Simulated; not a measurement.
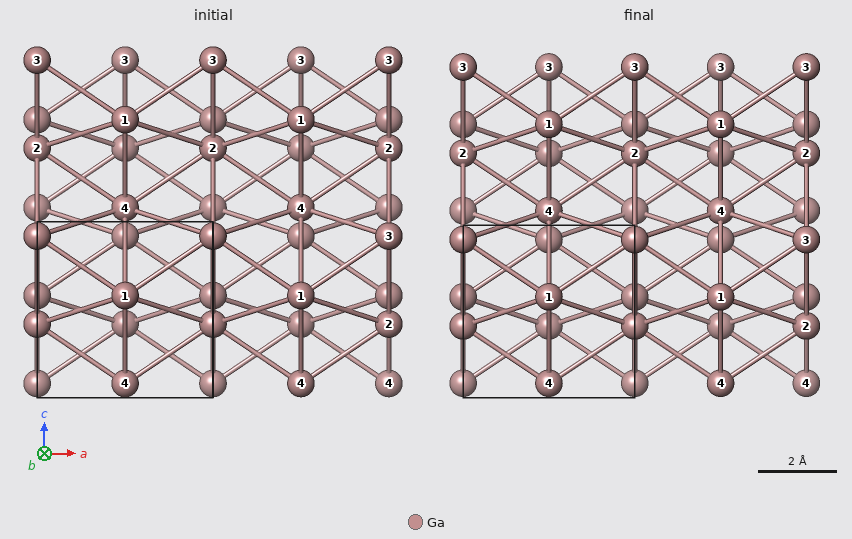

The structure of crystalline Ga (built on the alpha type) before (left) and after (right) a relaxation, at one scale.

Style: ball-and-stick. Shown: the conventional cell (2 times the calculation's cell), repeated 2 × 1 × 2 with one cell outlined, along the b axis. Lengths and directions refer to the drawn axes.

The calculation used DFT LDA, scalar-relativistic, plane waves, PAW.

Input file:
```yaml
crystal:
  lattice:
    - [2.2615, -3.8305, 0.0]
    - [2.2615, 3.8305, 0.0]
    - [0.0, 0.0, 4.524]
  atoms:
    - { symbol: Ga, position: [0.3451, 0.6549, 0.581] }
    - { symbol: Ga, position: [0.6549, 0.3451, 0.419] }
    - { symbol: Ga, position: [0.8451, 0.1549, 0.919] }
    - { symbol: Ga, position: [0.1549, 0.8451, 0.081] }
basis:
  ecutwfc: 600
  ecutrho_ratio: 5
kpoints:
  mp_grid: { grid: [12, 12, 10] }
hamiltonian:
  xc: lda
scf:
  occupations: { method: gaussian, width: 0.05 }
output:
  forces: true
  stress: true
  eigenvalues: true
relax:
  f_tol: 0.01
  max_steps: 60
  cell: { stress_tol: 0.15 }
```

> What changed between the two?

The energy falls by 16.4 meV per atom in 4 accepted moves (6 points after the start). The largest force component goes from 0.17 to 0.0032 eV/Å. The pressure goes from −3.69 to 0.01 GPa. The line search rejected the trial step at point 4 of the run. At 1 point the geometry stayed and the basis and grid were re-selected for the new cell (energy shift of 0.1 meV per atom at most each time). The largest moves relative to the cell, 0.016 Å, are those of Ga1, Ga2, Ga3 and Ga4. Ga3 goes along [0 1 −3]. Cell: a 4.523 → 4.414 Å (−2.4 %), b 7.661 → 7.494 Å (−2.2 %), c 4.524 → 4.440 Å (−1.9 %). Volume −6.3 %. Near-neighbour distances that change, for instance: Ga1–Ga3 2.730 → 2.653 Å, Ga1–Ga2 2.788 → 2.722 Å, Ga1–Ga4 2.691 → 2.629 Å, Ga1–Ga2 (another image) 2.484 → 2.455 Å. The space group stays Cmce (No. 64). The run took about 5 core-minutes on a shared host.
